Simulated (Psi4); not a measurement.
## Energy and gradient calculation, with input and output: SnHSCl (charge +1)

SnHSCl, charge +1, multiplicity 2, computed with CAM-B3LYP/def2-SVP, UKS, core potentials def2 (Psi4 1.11).

The geometry is that of the parent species in another charge or spin state. The geometry comes from this level: PBE0-D4/def2-TZVP.

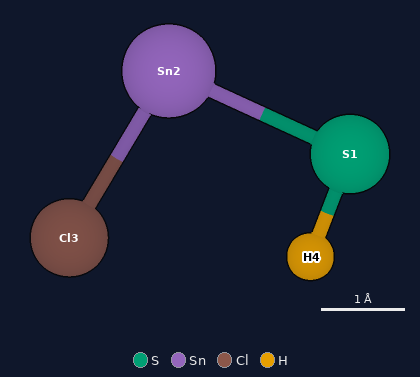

**Figure 1.** The structure as given in the input (ball-and-stick view, seen on its broad side; atoms are numbered from 1 in the order of the input). Sticks mark near contacts. Bond lengths as drawn: Cl–Sn 2.38 Å, H–S 1.34 Å and S–Sn 2.43 Å.

The input (run.py)
```python
import psi4

psi4.set_memory('1600 MB')
psi4.set_num_threads(1)
psi4.set_output_file('psi4.out', False)

m = psi4.geometry("""
1 2
S      0.35092214     2.81285734    -0.77422079
Sn    -2.63749075    -0.66461668    -0.64590839
Cl     0.16780768    -3.68553286     1.14857554
H      2.22364073     1.42353069     0.23319220
units bohr
symmetry c1
no_reorient
no_com
""")

psi4.set_options({
    'basis': 'def2-SVP',
    'reference': 'uks',
    'puream': True,
    'e_convergence': 1e-09,
    'd_convergence': 1e-08,
    'scf_type': 'pk',
    'dft_radial_points': 99,
    'dft_spherical_points': 590,
    'maxiter': 200,
})

energy_value, wavefunction = psi4.gradient('cam-b3lyp', return_wfn=True)
psi4.oeprop(wavefunction, 'MAYER_INDICES', 'QUADRUPOLE', 'MULLIKEN_CHARGES', title='CAM-B3LYP')
print('gradient / Eh bohr^-1')
print(energy_value.np.round(6))
print(f'energy = {wavefunction.energy():.10f} Eh')
```

Run on 1 thread of Intel Xeon @ 2.50GHz (Skylake/Cascade Lake), 189 GiB of memory available, shared host.

Command:
```bash
python run.py
```

Output
```
Psi4 1.11 release

gradient() will perform analytic gradient computation.

   => Loading Basis Set <=

    Name: DEF2-SVP
    Role: ORBITAL
    Keyword: BASIS

    !!!  WARNING: ECP capability is in beta. Please check occupations closely.  !!!

         ---------------------------------------------------------
                                   SCF
                              UKS Reference
                        1 Threads,   1525 MiB Core
         ---------------------------------------------------------

  ==> Geometry <==

    Molecular point group: c1
    Full point group: C1

    Geometry (in Bohr), charge = 1, multiplicity = 2:

       Center              X                  Y                   Z               Mass
    ------------   -----------------  -----------------  -----------------  -----------------
         S            0.350922140000     2.812857340000    -0.774220790000    31.972071174400
         SN          -2.637490750000    -0.664616680000    -0.645908390000   119.902201630000
         CL           0.167807680000    -3.685532860000     1.148575540000    34.968852682000
         H            2.223640730000     1.423530690000     0.233192200000     1.007825032230

  Running in c1 symmetry.

  Rotational constants: A =      0.08588  B =      0.05781  C =      0.03455 [cm^-1]
  Rotational constants: A =   2574.48898  B =   1733.06004  C =   1035.85356 [MHz]
  Nuclear repulsion =  213.489034279884720

  Charge       = 1
  Multiplicity = 2
  Electrons    = 55
  Nalpha       = 28
  Nbeta        = 27

  ==> Algorithm <==

  SCF Algorithm Type is PK.
  DIIS enabled.
  MOM disabled.
  Fractional occupation disabled.
  Guess Type is SAD.
  Energy threshold   = 1.00e-09
  Density threshold  = 1.00e-08
  Integral threshold = 1.00e-12

  ==> Primary Basis <==

  Basis Set: DEF2-SVP
    Blend: DEF2-SVP
    Number of shells: 29
    Number of basis functions: 67
    Number of Cartesian functions: 71
    Spherical Harmonics?: true
    Max angular momentum: 2

  Core potential: DEF2-SVP
    Number of shells: 4
    Number of ECP primitives: 18
    Number of ECP core electrons: 28
    Max angular momentum: 3

  ==> DFT Potential <==

   => LibXC <=

    Version 7.1.2

   => Composite Functional: CAM-B3LYP <=

    CAM-B3LYP Hyb-GGA Exchange-Correlation Functional

    Deriv               =              1
    GGA                 =           TRUE
    Meta                =          FALSE

    Exchange Hybrid     =           TRUE
    MP2 Hybrid          =          FALSE

   => Exchange Functionals <=

    0.3500         Becke 88 [omega = 0.3300]
    0.4600   Short-range recipe for B88 functional - erf [omega = 0.3300]

   => Exact (HF) Exchange <=

    0.4600            HF,LR [omega = 0.3300]
    0.1900               HF

   => Correlation Functionals <=

    0.1900   Vosko, Wilk & Nusair (VWN5)
    0.8100   Lee, Yang & Parr

   => LibXC Density Thresholds  <==

    XC_HYB_GGA_XC_CAM_B3LYP:  1.00E-14

   => Molecular Quadrature <=

    Radial Scheme          =       TREUTLER
    Pruning Scheme         =           NONE
    Nuclear Scheme         =       TREUTLER

    Blocking Scheme        =         OCTREE
    BS radius alpha        =              1
    Pruning alpha          =              1
    Radial Points          =             99
    Spherical Points       =            590
    Total Points           =         218792
    Total Blocks           =           1687
    Max Points             =            256
    Max Functions          =             66
    Weights Tolerance      =       1.00E-15

  ==> Integral Setup <==

  Using in-core PK algorithm.
   Calculation information:
      Number of atoms:                   4
      Number of AO shells:              29
      Number of primitives:             64
      Number of atomic orbitals:        71
      Number of basis functions:        67

      Integral cutoff                 1.00e-12
      Number of threads:                 1

  Performing in-core PK
  Using 7787343 doubles for integral storage.
  We computed 85183 shell quartets total.
  Whereas there are 94830 unique shell quartets.

  Computing range-separated integrals for PK
  We computed 85183 wK shell quartets total.
  Whereas there are 94830 wK unique shell quartets.

  ==> DiskJK: Disk-Based J/K Matrices <==

    J tasked:                  Yes
    K tasked:                  Yes
    wK tasked:                 Yes
    Omega:               3.300E-01
    Memory [MiB]:              810
    Schwarz Cutoff:          1E-12

  Cached 100.0% of DFT collocation blocks in 0.326 [GiB].

  Minimum eigenvalue in the overlap matrix is 2.1742924294E-02.
  Reciprocal condition number of the overlap matrix is 5.7044431575E-03.
    Using symmetric orthogonalization.

  ==> Pre-Iterations <==

  SCF Guess: Superposition of Atomic Densities via on-the-fly atomic UHF (no occupation information).

   -------------------------
    Irrep   Nso     Nmo
   -------------------------
     A         67      67
   -------------------------
    Total      67      67
   -------------------------

  ==> Iterations <==

                        Total Energy        Delta E     RMS |[F,P]|

   @UKS iter SAD: -1071.60771919352305   -1.07161e+03   0.00000e+00
   @UKS iter   1: -1072.67941104978104   -1.07169e+00   4.59243e-03 DIIS/ADIIS
   @UKS iter   2: -1072.67270351768957    6.70753e-03   5.31035e-03 DIIS/ADIIS
   @UKS iter   3: -1072.75837687792023   -8.56734e-02   7.10307e-04 DIIS/ADIIS
   @UKS iter   4: -1072.76001141294410   -1.63454e-03   2.51140e-04 DIIS/ADIIS
   @UKS iter   5: -1072.76058698062297   -5.75568e-04   9.47233e-05 DIIS
   @UKS iter   6: -1072.76074312156470   -1.56141e-04   6.10612e-05 DIIS
   @UKS iter   7: -1072.76083527111814   -9.21496e-05   4.27130e-05 DIIS
   @UKS iter   8: -1072.76087801463905   -4.27435e-05   2.08323e-05 DIIS
   @UKS iter   9: -1072.76089536333848   -1.73487e-05   7.99506e-06 DIIS
   @UKS iter  10: -1072.76089728603097   -1.92269e-06   1.89419e-06 DIIS
   @UKS iter  11: -1072.76089734855668   -6.25257e-08   8.42501e-07 DIIS
   @UKS iter  12: -1072.76089736073777   -1.21811e-08   3.52837e-07 DIIS
   @UKS iter  13: -1072.76089736365225   -2.91448e-09   1.75945e-07 DIIS
   @UKS iter  14: -1072.76089736448534   -8.33097e-10   9.15172e-08 DIIS
   @UKS iter  15: -1072.76089736473818   -2.52840e-10   5.47276e-08 DIIS
   @UKS iter  16: -1072.76089736489234   -1.54159e-10   3.75056e-08 DIIS
   @UKS iter  17: -1072.76089736496624   -7.38964e-11   3.37568e-08 DIIS
   @UKS iter  18: -1072.76089736508243   -1.16188e-10   2.97792e-08 DIIS
   @UKS iter  19: -1072.76089736526910   -1.86674e-10   2.24841e-08 DIIS
   @UKS iter  20: -1072.76089736543668   -1.67574e-10   1.66069e-08 DIIS
   @UKS iter  21: -1072.76089736548261   -4.59295e-11   5.85548e-09 DIIS
  Energy and wave function converged.

  ==> Post-Iterations <==

   Electrons on quadrature grid:
      Nalpha   =   27.9999995399 ; deviation = -4.601e-07
      Nbeta    =   26.9999995778 ; deviation = -4.222e-07
      Ntotal   =   54.9999991176 ; deviation = -8.824e-07

   @Spin Contamination Metric:   1.442829035E-02
   @S^2 Expected:                7.500000000E-01
   @S^2 Observed:                7.644282904E-01
   @S   Expected:                5.000000000E-01
   @S   Observed:                5.000000000E-01

    Orbital Energies [Eh]
    ---------------------

    Alpha Occupied:

       1A   -101.779398     2A    -89.165375     3A     -9.732361
       4A     -8.260322     5A     -7.501090     6A     -7.494409
       7A     -7.493062     8A     -6.233364     9A     -6.226023
      10A     -6.219738    11A     -5.461616    12A     -3.806506
      13A     -3.803177    14A     -3.800603    15A     -1.384341
      16A     -1.382477    17A     -1.381786    18A     -1.379597
      19A     -1.377514    20A     -1.092096    21A     -1.040824
      22A     -0.781640    23A     -0.690206    24A     -0.626582
      25A     -0.591004    26A     -0.588595    27A     -0.560634
      28A     -0.552048

    Alpha Virtual:

      29A     -0.280302    30A     -0.203641    31A     -0.186355
      32A     -0.105480    33A     -0.010279    34A      0.048365
      35A      0.058433    36A      0.069199    37A      0.120320
      38A      0.138614    39A      0.149622    40A      0.203574
      41A      0.259211    42A      0.303226    43A      0.359643
      44A      0.467631    45A      0.488308    46A      0.505070
      47A      0.522595    48A      0.555572    49A      0.620532
      50A      0.628151    51A      0.656552    52A      0.662490
      53A      0.674294    54A      0.689313    55A      0.711619
      56A      0.820294    57A      0.841232    58A      0.888344
      59A      0.909383    60A      1.088329    61A      1.418940
      62A      1.442811    63A      2.056297    64A     14.171822
      65A     14.528182    66A     14.638661    67A     51.270432

    Beta Occupied:

       1A   -101.777863     2A    -89.162694     3A     -9.730889
       4A     -8.257625     5A     -7.497652     6A     -7.492180
       7A     -7.492048     8A     -6.225497     9A     -6.223342
      10A     -6.218093    11A     -5.459939    12A     -3.805231
      13A     -3.800735    14A     -3.799747    15A     -1.381620
      16A     -1.379742    17A     -1.379243    18A     -1.378199
      19A     -1.375181    20A     -1.081248    21A     -1.019775
      22A     -0.759267    23A     -0.684256    24A     -0.587598
      25A     -0.585287    26A     -0.574743    27A     -0.545609

    Beta Virtual:

      28A     -0.388828    29A     -0.271480    30A     -0.192261
      31A     -0.162551    32A     -0.100221    33A     -0.007697
      34A      0.053339    35A      0.062904    36A      0.069289
      37A      0.138494    38A      0.147021    39A      0.160528
      40A      0.210986    41A      0.265965    42A      0.310419
      43A      0.372455    44A      0.471022    45A      0.496176
      46A      0.524742    47A      0.538772    48A      0.577187
      49A      0.624420    50A      0.638765    51A      0.668504
      52A      0.672932    53A      0.677980    54A      0.701288
      55A      0.719859    56A      0.822965    57A      0.852379
      58A      0.897889    59A      0.919122    60A      1.093583
      61A      1.418906    62A      1.447096    63A      2.058543
      64A     14.173619    65A     14.532417    66A     14.639538
      67A     51.269458

    Final Occupation by Irrep:
              A
    DOCC [    27 ]
    SOCC [     1 ]
    NA   [    28 ]
    NB   [    27 ]

  @UKS Final Energy: -1072.76089736548261

   => Energetics <=

    Nuclear Repulsion Energy =            213.4890342798847200
    One-Electron Energy =               -1975.1205090457071947
    Two-Electron Energy =                 743.3005033247582105
    DFT Exchange-Correlation Energy =     -54.4299259244183347
    Empirical Dispersion Energy =           0.0000000000000000
    VV10 Nonlocal Energy =                  0.0000000000000000
    Total Energy =                      -1072.7608973654826059

  UHF NO Occupations:
  HONO-2 :   26  A 1.9984286
  HONO-1 :   27  A 1.9947910
  HONO-0 :   28  A 1.0000000
  LUNO+0 :   29  A 0.0052090
  LUNO+1 :   30  A 0.0015714
  LUNO+2 :   31  A 0.0003036
  LUNO+3 :   32  A 0.0000548

Computation Completed

Properties will be evaluated at   0.000000,   0.000000,   0.000000 [a0]

Properties computed using the SCF density matrix

 Multipole Moments:

 ------------------------------------------------------------------------------------
     Multipole            Electronic (a.u.)      Nuclear  (a.u.)        Total (a.u.)
 ------------------------------------------------------------------------------------

 L = 1.  Multiply by 2.5417464519 to convert [e a0] to [Debye]
 Dipole X            :         45.3501073          -47.3336710           -1.9835637
 Dipole Y            :         30.7682172          -30.8463774           -0.0781602
 Dipole Z            :          6.2177649           -6.8385408           -0.6207759
 Magnitude           :                                                    2.0799030

 ------------------------------------------------------------------------------------

	total time  =         40 seconds =       0.67 minutes

         ------------------------------------------------------------
                                   SCF GRAD
         ------------------------------------------------------------

  ==> Geometry <==

    Molecular point group: c1
    Full point group: C1

    Geometry (in Bohr), charge = 1, multiplicity = 2:

       Center              X                  Y                   Z               Mass
    ------------   -----------------  -----------------  -----------------  -----------------
         S            0.350922140000     2.812857340000    -0.774220790000    31.972071174400
         SN          -2.637490750000    -0.664616680000    -0.645908390000   119.902201630000
         CL           0.167807680000    -3.685532860000     1.148575540000    34.968852682000
         H            2.223640730000     1.423530690000     0.233192200000     1.007825032230

  Nuclear repulsion =  213.489034279884720

  ==> Basis Set <==

  Basis Set: DEF2-SVP
    Blend: DEF2-SVP
    Number of shells: 29
    Number of basis functions: 67
    Number of Cartesian functions: 71
    Spherical Harmonics?: true
    Max angular momentum: 2

  Core potential: DEF2-SVP
    Number of shells: 4
    Number of ECP primitives: 18
    Number of ECP core electrons: 28
    Max angular momentum: 3

  ==> DirectJKGrad: Integral-Direct SCF Gradients <==

    Gradient:                    1
    J tasked:                  Yes
    K tasked:                  Yes
    wK tasked:                 Yes
    Omega:               3.300E-01
    Integrals threads:           1
    Schwarz Cutoff:          1E-12

  ==> DFT Potential <==

   => LibXC <=

    Version 7.1.2

   => Composite Functional: CAM-B3LYP <=

    CAM-B3LYP Hyb-GGA Exchange-Correlation Functional

    Deriv               =              1
    GGA                 =           TRUE
    Meta                =          FALSE

    Exchange Hybrid     =           TRUE
    MP2 Hybrid          =          FALSE

   => Exchange Functionals <=

    0.3500         Becke 88 [omega = 0.3300]
    0.4600   Short-range recipe for B88 functional - erf [omega = 0.3300]

   => Exact (HF) Exchange <=

    0.4600            HF,LR [omega = 0.3300]
    0.1900               HF

   => Correlation Functionals <=

    0.1900   Vosko, Wilk & Nusair (VWN5)
    0.8100   Lee, Yang & Parr

   => LibXC Density Thresholds  <==

    XC_HYB_GGA_XC_CAM_B3LYP:  1.00E-14

   => Molecular Quadrature <=

    Radial Scheme          =       TREUTLER
    Pruning Scheme         =           NONE
    Nuclear Scheme         =       TREUTLER

    Blocking Scheme        =         OCTREE
    BS radius alpha        =              1
    Pruning alpha          =              1
    Radial Points          =             99
    Spherical Points       =            590
    Total Points           =         218792
    Total Blocks           =           1687
    Max Points             =            256
    Max Functions          =             66
    Weights Tolerance      =       1.00E-15

  -Total Gradient:
     Atom            X                  Y                   Z
    ------   -----------------  -----------------  -----------------
       1        0.003305057247    -0.013871823318     0.005256959951
       2       -0.012766573442     0.016216819869    -0.008918299511
       3        0.013650855084    -0.006941395559     0.006367827654
       4       -0.004184152718     0.004627786057    -0.002714434553

	total time  =         16 seconds =       0.27 minutes

Properties will be evaluated at   0.000000,   0.000000,   0.000000 [a0]

Properties computed using the CAM-B3LYP density matrix

 Multipole Moments:

 ------------------------------------------------------------------------------------
     Multipole            Electronic (a.u.)      Nuclear  (a.u.)        Total (a.u.)
 ------------------------------------------------------------------------------------

 L = 1.  Multiply by 2.5417464519 to convert [e a0] to [Debye]
 Dipole X            :         45.3501073          -47.3336710           -1.9835637
 Dipole Y            :         30.7682172          -30.8463774           -0.0781602
 Dipole Z            :          6.2177649           -6.8385408           -0.6207759
 Magnitude           :                                                    2.0799030

 L = 2.  Multiply by 1.3450342976 to convert [e a0^2] to [Debye ang]
 Quadrupole XX       :       -184.3682007          160.4334938          -23.9347069
 Quadrupole XY       :        -44.4276644           47.0093389            2.5816745
 Quadrupole XZ       :        -34.6921299           36.9267556            2.2346258
 Quadrupole YY       :       -401.3849580          369.2524314          -32.1325266
 Quadrupole YZ       :         97.4331130          -97.0311323            0.4019807
 Quadrupole ZZ       :        -74.1192680           41.2502503          -32.8690178
 Traceless XX        :         35.5892749          -29.8785647            5.7107102
 Traceless YY        :       -181.4274824          178.9403729           -2.4871095
 Traceless ZZ        :        145.8382075         -149.0618082           -3.2236007

 ------------------------------------------------------------------------------------
  Mulliken Charges: (a.u.)
   Center  Symbol    Alpha    Beta     Spin     Total
       1     S     8.21175  7.74839  0.46336  0.03985
       2    SN    10.71125 10.37554  0.33570  0.91321
       3    CL     8.65535  8.44791  0.20744 -0.10325
       4     H     0.42166  0.42816 -0.00650  0.15019

   Total alpha = 28.00000, Total beta = 27.00000, Total charge =  1.00000

  Mayer Bond Indices:

  Total Bond Index:
  Irrep: 1 Size: 4 x 4

                 1                   2                   3                   4

    1     0.00000000000000     1.09409685112359     0.12115761866281     0.94133726023281
    2     1.09409685112359     0.00000000000000     1.22210230071308     0.02175190313155
    3     0.12115761866281     1.22210230071308     0.00000000000000     0.01998093277546
    4     0.94133726023281     0.02175190313155     0.01998093277546     0.00000000000000

  Alpha Contribution:
  Irrep: 1 Size: 4 x 4

                 1                   2                   3                   4

    1     0.00000000000000     0.55234846933743     0.01439901557672     0.47016590779586
    2     0.55234846933743     0.00000000000000     0.53444366409941     0.01022617939264
    3     0.01439901557672     0.53444366409941     0.00000000000000     0.01174520857121
    4     0.47016590779586     0.01022617939264     0.01174520857121     0.00000000000000

  Beta Contribution:
  Irrep: 1 Size: 4 x 4

                 1                   2                   3                   4

    1     0.00000000000000     0.54174838178616     0.10675860308609     0.47117135243695
    2     0.54174838178616     0.00000000000000     0.68765863661368     0.01152572373891
    3     0.10675860308609     0.68765863661368     0.00000000000000     0.00823572420425
    4     0.47117135243695     0.01152572373891     0.00823572420425     0.00000000000000

  Atomic Valences:

 #  #
 Irrep: 1
      1:    2.156591730019210
      2:    2.337951054968221
      3:    1.363240852151356
      4:    0.983070096139825
```

Key numbers

```csv
quantity,value
outcome,converged
total energy,−1072.760897 hartree
basis functions,67
largest force,1.156 eV/Å
⟨S²⟩,0.764
wall time,59 s
peak memory,0.61 GiB
```
